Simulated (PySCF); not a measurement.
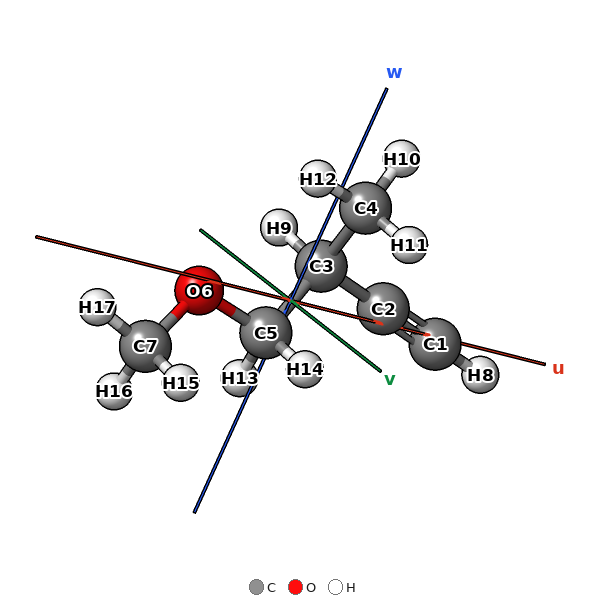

The lines u, v and w are the principal axes of the static dipole polarisability. Computed geometry: GFN2-xTB optimisation. No frequency run is at hand to confirm it as a minimum. Computed with B3LYP/def2-SVPD (PySCF 2.14.0).

### Along which axis is the molecule most polarisable, and along which least?

Most along u (close to the long direction C1···C7), least along v.

### Give the three principal values.

u 97.9, v 62.6, w 72.1 bohr³; mean 77.5, anisotropy 31.6 bohr³.

The TDDFT B3LYP/def2-SVPD run behind this (17 atoms in its input) needed 39 s of wall time on one thread (processor not recorded).
